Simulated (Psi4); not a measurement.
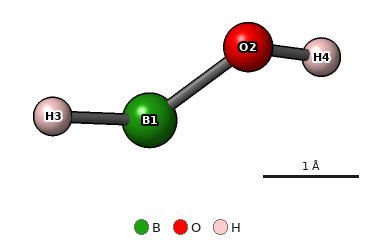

Figure 1. The structure as given in the input (ball-and-stick view, seen at an oblique angle; atoms are numbered from 1 in the order of the input). Bond lengths as drawn: B–H 1.20 Å, B–O 1.33 Å and H–O 0.96 Å.

# Single-point calculation, with input and output: BH₂O

- system: BH₂O, multiplicity 2
- method: CASSCF/6-311++G**, ROHF (Psi4 1.11)

The run did not end well. The geometry comes from this level: PBE0-D4/def2-TZVP.

Input file (bh2o.in):
```
memory 1600 MB

molecule molecule1 {
  0 2
  B     -0.006100    -0.485500     0.388300
  O      0.119700     0.544500    -0.448600
  H     -1.064200    -1.032400     0.540300
  H      1.006100     0.913200    -0.500300
  units angstrom
  symmetry c1
  no_reorient
  no_com
}

set {
  reference rohf
  scf_type pk
  restricted_docc [5]
  mcscf_type conv
  mcscf_algorithm ts
  mcscf_maxiter 40
  active [5]
  nat_orbs true
  mcscf_r_convergence 0.0001
  mcscf_e_convergence 1e-06
}

energy('casscf/6-311++G**')
```

Launched with:
```bash
psi4 -i bh2o.in -o bh2o.out -n 1
```

Log:
```
Psi4 1.11 release

   => Loading Basis Set <=

    Name: 6-311++G**
    Role: ORBITAL
    Keyword: BASIS

         ---------------------------------------------------------
                                   SCF
                             ROHF Reference
                        1 Threads,   1525 MiB Core
         ---------------------------------------------------------

  ==> Geometry <==

    Molecular point group: c1
    Full point group: C1

    Geometry (in Angstrom), charge = 0, multiplicity = 2:

       Center              X                  Y                   Z               Mass
    ------------   -----------------  -----------------  -----------------  -----------------
         B           -0.006100000000    -0.485500000000     0.388300000000    11.009305360000
         O            0.119700000000     0.544500000000    -0.448600000000    15.994914619570
         H           -1.064200000000    -1.032400000000     0.540300000000     1.007825032230
         H            1.006100000000     0.913200000000    -0.500300000000     1.007825032230

  Running in c1 symmetry.

  Rotational constants: A =     11.61958  B =      1.07891  C =      0.98808 [cm^-1]
  Rotational constants: A = 348346.29576  B =  32344.86384  C =  29621.97935 [MHz]
  Nuclear repulsion =   25.941696431051930

  Charge       = 0
  Multiplicity = 2
  Electrons    = 15
  Nalpha       = 8
  Nbeta        = 7

  ==> Algorithm <==

  SCF Algorithm Type is PK.
  DIIS enabled.
  MOM disabled.
  Fractional occupation disabled.
  Guess Type is SAD.
  Energy threshold   = 1.00e-08
  Density threshold  = 1.00e-08
  Integral threshold = 1.00e-12

  ==> Primary Basis <==

  Basis Set: 6-311++G**
    Blend: 6-311++G**
    Number of shells: 30
    Number of basis functions: 58
    Number of Cartesian functions: 60
    Spherical Harmonics?: true
    Max angular momentum: 2

  ==> Integral Setup <==

  Using in-core PK algorithm.
   Calculation information:
      Number of atoms:                   4
      Number of AO shells:              30
      Number of primitives:             52
      Number of atomic orbitals:        60
      Number of basis functions:        58

      Integral cutoff                 1.00e-12
      Number of threads:                 1

  Performing in-core PK
  Using 2929232 doubles for integral storage.
  We computed 108297 shell quartets total.
  Whereas there are 108345 unique shell quartets.

  ==> DiskJK: Disk-Based J/K Matrices <==

    J tasked:                  Yes
    K tasked:                  Yes
    wK tasked:                  No
    Memory [MiB]:             1144
    Schwarz Cutoff:          1E-12

  Minimum eigenvalue in the overlap matrix is 1.5647166530E-03.
  Reciprocal condition number of the overlap matrix is 2.2888953486E-04.
    Using symmetric orthogonalization.

  ==> Pre-Iterations <==

  SCF Guess: Superposition of Atomic Densities via on-the-fly atomic UHF (no occupation information).

   -------------------------
    Irrep   Nso     Nmo
   -------------------------
     A         58      58
   -------------------------
    Total      58      58
   -------------------------

  ==> Iterations <==

                        Total Energy        Delta E     RMS |[F,P]|

   @ROHF iter SAD:   -99.83676433837928   -9.98368e+01   0.00000e+00
   @ROHF iter   1:  -100.64526137133265   -8.08497e-01   5.32142e-03 DIIS
   @ROHF iter   2:  -100.68811789914952   -4.28565e-02   3.61779e-03 DIIS
   @ROHF iter   3:  -100.71677159209059   -2.86537e-02   4.12003e-04 DIIS
   @ROHF iter   4:  -100.71753102623575   -7.59434e-04   8.96157e-05 DIIS
   @ROHF iter   5:  -100.71757974852261   -4.87223e-05   2.09151e-05 DIIS
   @ROHF iter   6:  -100.71758292773023   -3.17921e-06   6.62366e-06 DIIS
   @ROHF iter   7:  -100.71758326564202   -3.37912e-07   2.42932e-06 DIIS
   @ROHF iter   8:  -100.71758332600044   -6.03584e-08   8.18702e-07 DIIS
   @ROHF iter   9:  -100.71758333205923   -6.05880e-09   1.96869e-07 DIIS
   @ROHF iter  10:  -100.71758333240908   -3.49843e-10   4.74258e-08 DIIS
   @ROHF iter  11:  -100.71758333242818   -1.90994e-11   1.54247e-08 DIIS
   @ROHF iter  12:  -100.71758333243045   -2.27374e-12   4.97304e-09 DIIS
  Energy and wave function converged.

  ==> Post-Iterations <==

    Orbital Energies [Eh]
    ---------------------

    Doubly Occupied:

       1A    -20.597251     2A     -7.643633     3A     -1.394123
       4A     -0.785692     5A     -0.619619     6A     -0.564212
       7A     -0.559288

    Singly Occupied:

       8A     -0.100071

    Virtual:

       9A      0.051731    10A      0.063817    11A      0.076269
      12A      0.087865    13A      0.108952    14A      0.117184
      15A      0.162764    16A      0.246708    17A      0.277903
      18A      0.284938    19A      0.305386    20A      0.339627
      21A      0.350468    22A      0.383559    23A      0.494012
      24A      0.550096    25A      0.580474    26A      0.696062
      27A      0.803797    28A      0.848406    29A      0.992685
      30A      1.114552    31A      1.139702    32A      1.150840
      33A      1.268646    34A      1.283614    35A      1.329442
      36A      1.579484    37A      1.641762    38A      1.678084
      39A      1.839664    40A      1.925678    41A      2.062525
      42A      2.153083    43A      2.229618    44A      2.384846
      45A      2.422078    46A      2.775516    47A      2.891357
      48A      3.043562    49A      3.421803    50A      3.510583
      51A      3.627599    52A      3.875391    53A      4.209278
      54A      5.485624    55A      5.725853    56A      6.087185
      57A     15.426519    58A     51.531664

    Final Occupation by Irrep:
              A
    DOCC [     7 ]
    SOCC [     1 ]
    NA   [     8 ]
    NB   [     7 ]

  @ROHF Final Energy:  -100.71758333243045

   => Energetics <=

    Nuclear Repulsion Energy =             25.9416964310519305
    One-Electron Energy =                -188.6441940753849167
    Two-Electron Energy =                  61.9849143119025356
    Total Energy =                       -100.7175833324304506

Computation Completed

Properties will be evaluated at   0.000000,   0.000000,   0.000000 [a0]

Properties computed using the SCF density matrix

 Multipole Moments:

 ------------------------------------------------------------------------------------
     Multipole            Electronic (a.u.)      Nuclear  (a.u.)        Total (a.u.)
 ------------------------------------------------------------------------------------

 L = 1.  Multiply by 2.5417464519 to convert [e a0] to [Debye]
 Dipole X            :         -1.1391099            1.6421720            0.5030621
 Dipole Y            :         -3.2122382            3.4190815            0.2068433
 Dipole Z            :          3.0100431           -3.0373568           -0.0273137
 Magnitude           :                                                    0.5446114

 ------------------------------------------------------------------------------------

	total time  =          0 seconds =       0.00 minutes
 MINTS: Wrapper to libmints.

   Calculation information:
      Number of threads:                 1
      Number of atoms:                   4
      Number of AO shells:              30
      Number of SO shells:              30
      Number of primitives:             52
      Number of atomic orbitals:        60
      Number of basis functions:        58

      Number of irreps:                  1
      Integral cutoff                 1.00e-12
      Number of functions per irrep: [  58 ]

 OEINTS: Overlap, kinetic, potential, dipole, and quadrupole integrals
         stored in file 35.

      Computing two-electron integrals...done
      Computed 1408553 non-zero two-electron integrals.
        Stored in file 33.

 MINTS: Wrapper to libmints.

   Calculation information:
      Number of threads:                 1
      Number of atoms:                   4
      Number of AO shells:              30
      Number of SO shells:              30
      Number of primitives:             52
      Number of atomic orbitals:        60
      Number of basis functions:        58

      Number of irreps:                  1
      Integral cutoff                 1.00e-12
      Number of functions per irrep: [  58 ]

 OEINTS: Overlap, kinetic, potential, dipole, and quadrupole integrals
         stored in file 35.

      Computing two-electron integrals...done
      Computed 1408553 non-zero two-electron integrals.
        Stored in file 33.

         ---------------------------------------------------------
                Multi-Configurational Self-Consistent Field
                            (a 'D E T C I' module)

         ---------------------------------------------------------

Warning: iopen=0,opentype!=closed. Making iopen=1

   ==> Parameters <==

    EX LEVEL       =        5      H0 BLOCKSIZE  =     1000
    VAL EX LEVEL   =        0      H0 GUESS SIZE =     1000
    H0COUPLINGSIZE =        0      H0 COUPLING   =       NO
    MAXITER        =       12      NUM PRINT     =       20
    NUM ROOTS      =        1      ICORE         =        1
    PRINT LVL      =        1      FCI           =      YES
    R CONV         = 1.00e-07      MIXED         =      YES
    E CONV         = 1.00e-06      MIXED4        =      YES
    R4S            =       NO      REPL OTF      =       NO
    DIAG METHOD    =      SEM      FOLLOW ROOT   =        0
    PRECONDITIONER = DAVIDSON      UPDATE        = DAVIDSON
    S              =   0.5000      Ms0           =       NO
    GUESS VECTOR   =  H0BLOCK      OPENTYPE      = HIGHSPIN
    COLLAPSE SIZE  =        1      HD AVG        = EVANGELISTI
    MAX NUM VECS   =       13      REF SYM       =     AUTO
    IOPEN        =      YES

    EX ALLOW       =  1  1  1  1  1
    STATE AVERAGE  =  0(1.00)

   ==> CI Orbital and Space information <==

   ------------------------------------
               Space    Total     A
   ------------------------------------
                 Nso       58    58
                 Nmo       58    58
               Ndocc        7     7
               Nsocc        1     1
   ------------------------------------
               MCSCF Spaces
   ------------------------------------
         Frozen DOCC        0     0
     Restricted DOCC        5     5
              Active        5     5
     Restricted UOCC       48    48
         Frozen UOCC        0     0
   ------------------------------------

   ==> Setting up CI strings <==

    There are 10 alpha and 10 beta strings
    The CI space requires 100 (1.00E+02) determinants and 1 blocks

   ==> Setting up MCSCF integrals <==

  Using in-core PK algorithm.
   Calculation information:
      Number of atoms:                   4
      Number of AO shells:              30
      Number of primitives:             52
      Number of atomic orbitals:        60
      Number of basis functions:        58

      Integral cutoff                 1.00e-12
      Number of threads:                 1

  Performing in-core PK
  Using 2929232 doubles for integral storage.
  We computed 108297 shell quartets total.
  Whereas there are 108345 unique shell quartets.

  ==> DiskJK: Disk-Based J/K Matrices <==

    J tasked:                  Yes
    K tasked:                  Yes
    wK tasked:                  No
    Memory [MiB]:             1220
    Schwarz Cutoff:          1E-12

   ==> Starting MCSCF iterations <==

        Iter         Total Energy       Delta E   Orb RMS    CI RMS  NCI NORB
   @MCSCF  1:   -100.717851909291   -2.6858e-04  1.23e-04  4.40e-13    1    1  Initial CI
      Warning! Maxstep = 1.33, scaling to 0.50
   @MCSCF  2:   -100.726163552529   -8.3116e-03  2.70e-03  5.53e-08   11    1  TS
   @MCSCF  3:   -100.734449624241   -8.2861e-03  2.74e-03  1.45e-06    8    1  TS
   @MCSCF  4:   -100.736739202573   -2.2896e-03  1.54e-03  1.81e-06    7    1  TS, DIIS
   @MCSCF  5:   -100.740508419368   -3.7692e-03  1.51e-03  1.41e-06    8    1  TS, DIIS
   @MCSCF  6:   -100.744532008324   -4.0236e-03  2.03e-03  1.34e-06    8    1  TS, DIIS
   @MCSCF  7:   -100.747683999401   -3.1520e-03  2.72e-03  1.29e-06    8    1  TS, DIIS
   @MCSCF  8:   -100.744126052491    3.5579e-03  2.50e-03  1.57e-06    8    1  TS, DIIS
   @MCSCF  9:   -100.747740141487   -3.6141e-03  2.62e-03  1.49e-06    8    1  TS, DIIS
   @MCSCF 10:   -100.747641411951    9.8730e-05  2.55e-03  1.07e-06    6    1  TS, DIIS
   @MCSCF 11:   -100.747234647629    4.0676e-04  2.49e-03  9.44e-07    7    1  TS, DIIS
   @MCSCF 12:   -100.748997121127   -1.7625e-03  2.62e-03  7.46e-07    8    1  TS, DIIS
   @MCSCF 13:   -100.748520943771    4.7618e-04  2.41e-03  1.21e-06    7    1  TS, DIIS
   @MCSCF 14:   -100.757710659709   -9.1897e-03  2.76e-03  2.34e-06    8    1  TS, DIIS
   @MCSCF 15:   -100.760541085028   -2.8304e-03  2.28e-03  2.35e-06    8    1  TS, DIIS
   @MCSCF 16:   -100.764214763154   -3.6737e-03  1.84e-03  1.71e-06    8    1  TS, DIIS
   @MCSCF 17:   -100.764207120278    7.6429e-06  1.38e-03  1.17e-06    7    1  TS, DIIS
   @MCSCF 18:   -100.764704081451   -4.9696e-04  9.64e-04  1.10e-06    8    1  TS, DIIS
   @MCSCF 19:   -100.765058714831   -3.5463e-04  5.46e-04  6.78e-07    8    1  TS, DIIS
   @MCSCF 20:   -100.765150576699   -9.1862e-05  1.86e-04  4.62e-07    9    1  TS, DIIS
   @MCSCF 21:   -100.765208997498   -5.8421e-05  1.67e-04  1.43e-07    8    1  TS, DIIS
   @MCSCF 22:   -100.765209616103   -6.1861e-07  1.51e-04  4.27e-08    8    1  TS, DIIS
   @MCSCF 23:   -100.765220563730   -1.0948e-05  1.54e-04  1.03e-07    8    1  TS, DIIS
   @MCSCF 24:   -100.765230752688   -1.0189e-05  1.51e-04  7.52e-08    8    1  TS, DIIS
   @MCSCF 25:   -100.765289247903   -5.8495e-05  1.56e-04  5.43e-08    9    1  TS, DIIS
   @MCSCF 26:   -100.765329672303   -4.0424e-05  1.60e-04  1.36e-07    8    1  TS, DIIS
   @MCSCF 27:   -100.765356129504   -2.6457e-05  1.62e-04  8.77e-08    8    1  TS, DIIS
   @MCSCF 28:   -100.765355158386    9.7112e-07  1.62e-04  3.95e-08    6    1  TS, DIIS
   @MCSCF 29:   -100.765408003806   -5.2845e-05  1.66e-04  1.61e-07    8    1  TS, DIIS
   @MCSCF 30:   -100.765456793040   -4.8789e-05  1.68e-04  1.45e-07    8    1  TS, DIIS
   @MCSCF 31:   -100.765506507560   -4.9715e-05  1.67e-04  8.77e-08    8    1  TS, DIIS
   @MCSCF 32:   -100.765542925177   -3.6418e-05  1.72e-04  1.05e-07    8    1  TS, DIIS
   @MCSCF 33:   -100.765547111870   -4.1867e-06  1.66e-04  6.28e-08    9    1  TS, DIIS
   @MCSCF 34:   -100.765610819905   -6.3708e-05  1.63e-04  9.83e-08    9    1  TS, DIIS
   @MCSCF 35:   -100.765585297479    2.5522e-05  1.56e-04  1.30e-07    8    1  TS, DIIS
   @MCSCF 36:   -100.765620266727   -3.4969e-05  1.60e-04  4.76e-08    9    1  TS, DIIS
   @MCSCF 37:   -100.765618220679    2.0460e-06  1.60e-04  8.07e-08    6    1  TS, DIIS
   @MCSCF 38:   -100.765635772088   -1.7551e-05  1.62e-04  1.42e-07    7    1  TS, DIIS
   @MCSCF 39:   -100.765606757653    2.9014e-05  1.59e-04  7.21e-08    8    1  TS, DIIS
   @MCSCF 40:   -100.765569981432    3.6776e-05  1.53e-04  5.47e-08    8    1  TS, DIIS
   @MCSCF Final Energy: -100.765569981431753

psi4.driver.p4util.exceptions.PsiException: MCSCF: Iterations did not converge!

Printing out the relevant lines from the Psithon --> Python processed input file:
    core.set_global_option("MCSCF_MAXITER", 40)
    core.set_global_option("ACTIVE", [5])
    core.set_global_option("NAT_ORBS", "true")
    core.set_global_option("MCSCF_R_CONVERGENCE", 0.0001)
    core.set_global_option("MCSCF_E_CONVERGENCE", 1e-06)
--> energy('casscf/6-311++G**')

!--------------------------------------!
!                                      !
!  MCSCF: Iterations did not converge! !
!                                      !
!--------------------------------------!

    Psi4 run time: 0:00:03.71
```

Outcome:

```csv
quantity,value
outcome,not converged
hardware,"1 thread of INTEL XEON PLATINUM @ 2.30GHz (Emerald Rapids), 24 GiB of memory available, shared host"
wall time,4.5 s
peak memory,0.23 GiB
```

What went wrong:

The run did not converge: “MCSCF: Iterations did not converge!” Its last values are not results. The record of the run, not the program, notes: active space taken by orbital order; may be a local solution.
